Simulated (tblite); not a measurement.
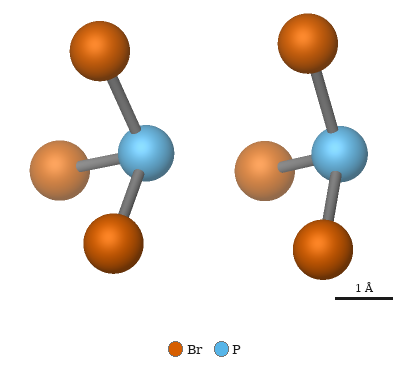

Two geometries of PBr3, drawn at one scale. One is the start of a relaxation, the other its converged end. Style: ball-and-stick. Shown from a free direction.

Computed with GFN2-xTB geometry optimisation, gas phase (tblite 0.8.0). 

Question: Which of the two is the end point?

Answer: The left one is the relaxed one. The largest moves after the best rigid fit, 0.19 Å, are those of P and Br atoms. Largest moves by element: P 0.19 Å, Br 0.19 Å. Some distances before and after: Br–P 2.276 → 2.224 Å. Among the angles between lasting bonds that change: Br–P–Br 110.8° → 100.9°, Br–P–Br 109.5° → 100.9°, Br–P–Br 107.7° → 100.9°. The energy falls by 0.316 eV in 12 geometry steps.
